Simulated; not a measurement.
## Wannier-function calculation of LaCuS2

The run: Wannier-function calculation of LaCuS2 (R-3m, 4 atoms in the cell). Method and program: maximally localised Wannier functions of PBE bands, plane waves, PAW, no spin polarisation.

The structure was built on a prototype by a generator; it need not be a known phase. The geometry comes from this level: r2SCAN. It belongs to a series of runs on one base structure; here: anion s p. Figures and captions count atoms from 1; the log counts them from 0 in places.

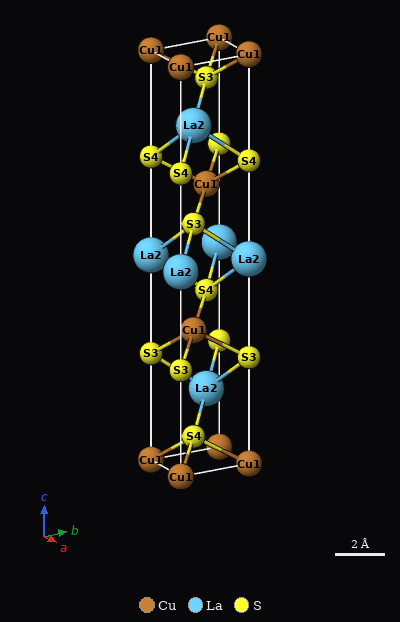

*The input geometry (ball-and-stick view of the cell 3 times as large as that of the calculation, set on its symmetry axes, seen slightly off an axis; atoms are numbered from 1 in the order of the input). An atom can appear more than once, as a periodic image.*

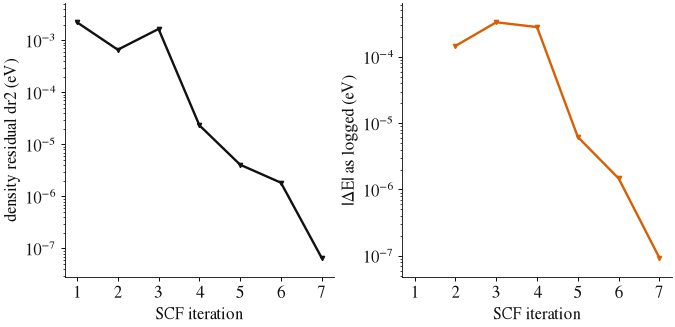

*Convergence of the self-consistent field: density residual dr2 and size of the energy change against the SCF iteration.*

The residual comes down, with one marked jump up, by a factor of about 2.5, at step 3.

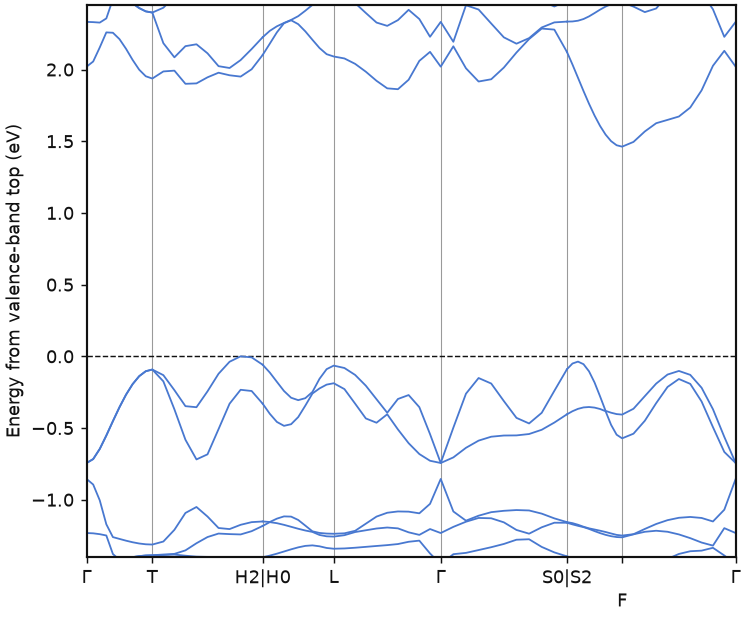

*Band structure along Γ–T–H2|H0–L–Γ–S0|S2–F–Γ, with energies from the valence-band top.*

There is a gap of 1.46 eV on this path, indirect, from between T and H2 to F.

The input that produced these results follows, with the program's output.

### Input
```yaml
crystal:
  lattice:
    - [2.0659896073, 1.1927996559, 5.7030646401]
    - [-2.0659896073, 1.1927996559, 5.7030646401]
    - [0.0, -2.3855993118, 5.7030646401]
  atoms:
    - { symbol: Cu, position: [1.0, 0.0, 0.0] }
    - { symbol: La, position: [0.5, 0.5, 0.5] }
    - { symbol: S, position: [0.2596595099, 0.2596595099, 0.2596595099] }
    - { symbol: S, position: [0.7403404901, 0.7403404901, 0.7403404901] }
kpoints:
  mp_grid: { grid: [6, 6, 6] }
  band_path:
    path:
      - [[0.0, 0.0, 0.0], [0.5, 0.5, 0.5], [0.8041706714079, 0.1958293285921, 0.5]]
      - [[0.5, -0.1958293285921, 0.1958293285921], [0.5, -1.891184899616e-17, 8.710664038596e-17], [0.0, 0.0, 0.0], [0.347914664296, -0.347914664296, 9.368156198507e-19]]
      - [[0.652085335704, -3.782369799232e-17, 0.347914664296], [0.5, -3.782369799232e-17, 0.5], [0.0, 0.0, 0.0]]
    npoints: 10
hamiltonian:
  xc: pbe
scf:
  occupations: { method: fixed }
  n_extra_bands: 6
output:
  forces: false
  stress: false
  eigenvalues: true
  wannier:
    kmesh: [4, 4, 4]
    projections: [{ species: S, l: s, shell: 3 }, { species: S, l: p, shell: 3 }]
    minimise: true
    write_hr: true
    conv_tol: 1.0e-08
    max_iter: 3000
```

### File wannier.win
```
! dft wannier90 interface
! projections by site (counted from 0) and shell: 2 3S, 3 3S, 2 3P, 3 3P
! states of the run's bands (counted from 1): 9-10, combinations of 11-21
! their least projectability: 0.7592
num_bands = 8
num_wann  = 8
num_iter  = 2000
conv_tol = 1e-8
conv_window = 5
guiding_centres = true
ws_search_size = 3 2 2
write_hr = true

begin unit_cell_cart
Ang
       2.0659896072847372        1.192799655908812             5.7030646401
      -2.0659896072847372        1.192799655908812             5.7030646401
                      0.0      -2.3855993118176246             5.7030646401
end unit_cell_cart

begin atoms_frac
Cu                       1.0                      0.0                      0.0
La                       0.5                      0.5                      0.5
S               0.2596595099             0.2596595099             0.2596595099
S               0.7403404901             0.7403404901             0.7403404901
end atoms_frac

mp_grid = 4 4 4
```

Command:
```bash
dft run input.yaml --threads 4 --pin off --max-ram 3686MiB --backend cpu --events-out ev --progress --plain --runs-dir out
```

### The program's output
```
basis.fft_grid_basis auto: the FFT boxes are laid along the combinations [[1, 0, -1], [0, 1, -1], [0, 0, 1]] of the cell's own vectors, 4.132, 4.132 and 6.182 Å long. The dense box has 30×30×45 points. Along the cell's own vectors, as sized, it would have 45×45×45, 2.25 times as many. Of the 12 symmetry operations that the crystal satisfies within crystal.symmetry.tolerance (time reversal apart; of a slab, those that keep its plane) the dense box along the cell's own vectors carries 12, and the one as laid loses 8 of those. basis.fft_grid_basis: typed keeps the cell's own vectors: state it where this run's energies or levels are differenced outside the engine with another run's, or held beside a run that keeps those vectors.
La: projections on atomic orbitals take those of the free atom [Kr 4d10] 4f0 5s2 5p6 5d1 6s2, of charge +0.00 (hamiltonian.pseudopotentials.projection_atoms); the dataset's partial waves leave at most 1.9e-5 of an orbital's norm unspanned inside its sphere
scf.n_extra_bands = 6 over 21 filled bands (N_el = 42.0): the run solves 27 bands
Engine: dft, aarch64-unknown-linux-gnu
Pseudopotentials: kind: paw
Pseudopotential: Cu, paw, valence charge 19, recommended cutoff 420 eV (normal), Cu.paw
Pseudopotential: La, paw, valence charge 11, recommended cutoff 420 eV (normal), La.paw
Pseudopotential: S, paw, valence charge 6, recommended cutoff 420 eV (normal), S.paw
Functional definition: PBE
  parameter kappa = 0.804
  parameter beta = 0.06672455060314922
  exchange = pbe_x(kappa = kappa, mu = beta*pi^2/3)
  correlation = pbe_c(beta = beta)
Crystal: 4 atoms, lattice volume = 84.325 Å³
Basis set: ecut = 420 eV, 1633 PW (Γ), FFT grids on a1−a3, a2−a3, a3
Bands: 27, of which v1, the nominal top of the filled ones, is band 21 counted from 1 (20 counted from 0)
Symmetry: 12 space group operations
Space group: R-3m (ITA 166), of the structure as read, at distance tolerance 4.4e-5 Å
k-points: 32 of 216
Non-local potential: Cu, projectors of the file, l = 0: 3, l = 1: 2, l = 2: 3, l = 3: 1
Non-local potential: La, projectors of the file, l = 0: 3, l = 1: 2, l = 2: 2, l = 3: 3
Non-local potential: S, projectors of the file, l = 0: 2, l = 1: 2, l = 2: 2
PAW form: soft (Blöchl's): semilocal exchange-correlation on the pseudo side does not see the compensation charge
PAW one-centre angular grid: Cu, 590 points (default); XC on 64 Gauss nodes
PAW one-centre angular grid: La, 590 points (default); XC on 64 Gauss nodes
PAW one-centre angular grid: S, 110 points (default); XC on 64 Gauss nodes
Initial density: superposition of atomic densities (neutral atoms: chi_scale 0, normalization atom), corrected by the library's trained network
Initial wavefunctions: pseudopotential atomic-orbital guess
Functional: x = pbe(κ = 0.804, μ = 0.2195149727645171), c = pbe(β = 0.06672455060314922)
SCF iter   1: F=—  HF=-14684.282531 eV  |F-HF|=—  |Δ(HF+E_count)|=         —  Δρ=2.06e-3  dr2=2.23e-3  ethr=1.77e-3  ⟨swp⟩=5.1  Hψ=2998  notcnv=0  defer=88
preconditioner: auto → Resta (q_TF=auto, 2.429 Å⁻¹)  ε∞=8.3  [insulator: Δε(μ)=1.530 eV  Ē_g=8.459 eV  n_scr=22 (ndim 8)  ℏωp=22.9 eV  f_vac=0.000  ε∞_Penn≈8.3]
SCF iter   2: F=—  HF=-14684.282677 eV  |F-HF|=—  |Δ(HF+E_count)|=   1.46e-4  Δρ=1.01e-3  dr2=6.62e-4  ethr=5.31e-6  ⟨swp⟩=2.2  Hψ=1858  notcnv=0  defer=126
SCF iter   3: F=—  HF=-14684.283009 eV  |F-HF|=—  |Δ(HF+E_count)|=   3.32e-4  Δρ=1.81e-3  dr2=1.66e-3  ethr=1.58e-6  ⟨swp⟩=2.0  Hψ=1545  notcnv=0  defer=126
SCF iter   4: F=—  HF=-14684.282728 eV  |F-HF|=—  |Δ(HF+E_count)|=   2.81e-4  Δρ=1.52e-4  dr2=2.34e-5  ethr=1.58e-6  ⟨swp⟩=2.0  Hψ=1537  notcnv=0  defer=117
SCF iter   5: F=—  HF=-14684.282722 eV  |F-HF|=—  |Δ(HF+E_count)|=   6.19e-6  Δρ=5.56e-5  dr2=4.08e-6  ethr=5.56e-8  ⟨swp⟩=2.7  Hψ=1269  notcnv=0  defer=105
SCF iter   6: F=—  HF=-14684.282723 eV  |F-HF|=—  |Δ(HF+E_count)|=   1.47e-6  Δρ=5.34e-5  dr2=1.84e-6  ethr=9.71e-9  ⟨swp⟩=2.0  Hψ=1153  notcnv=0  defer=121
SCF iter   7: F=-14684.282723 eV  HF=-14684.282723 eV  |F-HF|=1.50e-8  |Δ(HF+E_count)|=   9.31e-8  Δρ=9.60e-6  dr2=6.60e-8  ethr=2.38e-10  ⟨swp⟩=7.8  Hψ=3652  notcnv=0
SCF 1 converged in 7 iterations: F = -14684.282723 eV  dr2 = 6.60e-8
  greatest PAW one-centre occupation: 1.000 electrons in one spin orbital (limit 2), on the Cu atom at site 0 (counted from 0), in its partial waves of l = 0
NSCF: frozen V_eff on 73 k-points
NSCF: frozen V_eff on 16 k-points
the Wannier pass solved 16 of the 64 points of its mesh, and has the states at the others by symmetry: states obtained by the crystal's operations at points that were solved too leave a residual of 3.74e-13 eV (read by the count's bands and the next), within 8.33e-6 eV
SCF converged after 7 iterations
Free energy (F): -14684.282723 eV
Harris-Foulkes:  -14684.282723 eV  (|F-HF|=1.50e-8)
Internal energy: -14684.282723 eV  (E = F + TS)
E sigma→0 (E₀):  -14684.282723 eV
Fermi energy:    9.745529 eV
--- Per-component energies (eV) ---
  E_band       = -474.074811
  E_kinetic    = 706.040443
  E_local      = -6333.752815  (includes V_loc(G=0)·N_el)
  E_nonlocal   = 559.496924
  E_hartree    = 2791.028209
  E_xc         = -421.437139
  E_vxc        = -435.726552  (∫ρ·V_xc dr)
  E_paw        = -8294.887336  (= ΣΔE_a)
  E_vpaw       = -552.211575  (= ΣTr[D̂ρ^β])
  E_aug_tail   = 0.000282  (compensation charges beyond the density's cutoff)
  E_ewald      = -3690.771290
  E_smearing   = -0.000000  (= −TS)
  E_closure    = -0.000000  (closes the sum)
  Σ components = -14684.282723   (vs F -14684.282723, Δ=0.00e0)
--- Band table (eV; the first three rows and the last of 32) ---
  k-point 0: bands = ["-101.2392", "-58.6917", "-58.6327", "-58.6327", "-22.2238", "-6.4332", "-5.7926", "-5.7926", "-3.0256", "-1.2215", "5.1060", "6.2446", "6.2446", "8.2104", "8.2104", "8.3611", "8.3611", "8.5780", "8.9551", "9.0664", "9.0664", "11.8303", "12.1425", "12.4250", "12.4250", "12.5662", "12.5662"]
  k-point 1: bands = ["-101.2393", "-58.6917", "-58.6328", "-58.6327", "-22.2106", "-6.3570", "-6.0619", "-5.8299", "-2.7005", "-1.4383", "5.3925", "6.3257", "6.4825", "7.1012", "7.7520", "8.1256", "8.5100", "8.5952", "8.7289", "9.2348", "9.5427", "11.7088", "12.2050", "12.3295", "12.6396", "12.6487", "12.6737"]
  k-point 2: bands = ["-101.2393", "-58.6917", "-58.6328", "-58.6328", "-22.1841", "-6.5078", "-6.1702", "-5.9029", "-2.3828", "-1.5654", "5.4954", "6.3319", "6.4261", "6.7187", "7.3865", "7.6282", "8.4837", "8.6017", "8.6612", "9.3558", "9.5758", "11.7743", "12.1800", "12.3889", "12.5935", "12.6631", "12.6801"]
  k-point 31: bands = ["-101.2392", "-58.6917", "-58.6327", "-58.6327", "-22.2234", "-6.5395", "-5.7941", "-5.7941", "-2.1909", "-2.0270", "6.2497", "6.8941", "6.8941", "7.0171", "7.0171", "7.2413", "8.4230", "8.4230", "8.4977", "9.7182", "9.7182", "11.7474", "12.2077", "12.2077", "12.2585", "12.6117", "12.6117"]
Wannier search: line search 1 of at most 3000: gauge-dependent spread (as the search counts it) 4.1354203 Å², largest recent change 1.2e-1 Å² and fall left 3.9e-4 Å² against conv_tol 1.0e-8 Å², 0 stops escaped
```

### Results in brief

- outcome: converged
- space group (tolerance 0.01 Å): R-3m (166)
- electrons treated: 42
- free energy: −14684.2827 eV
- total spread of the Wannier functions: 17.991 Å²
- Fermi energy: 9.746 eV
- gap on the k-point mesh: 1.53 eV
- hardware: 4 threads of Arm Neoverse V1, 24 GiB of memory available, shared host
- wall time: 3 s (CPU time 11 s)
- peak memory: 0.42 GiB
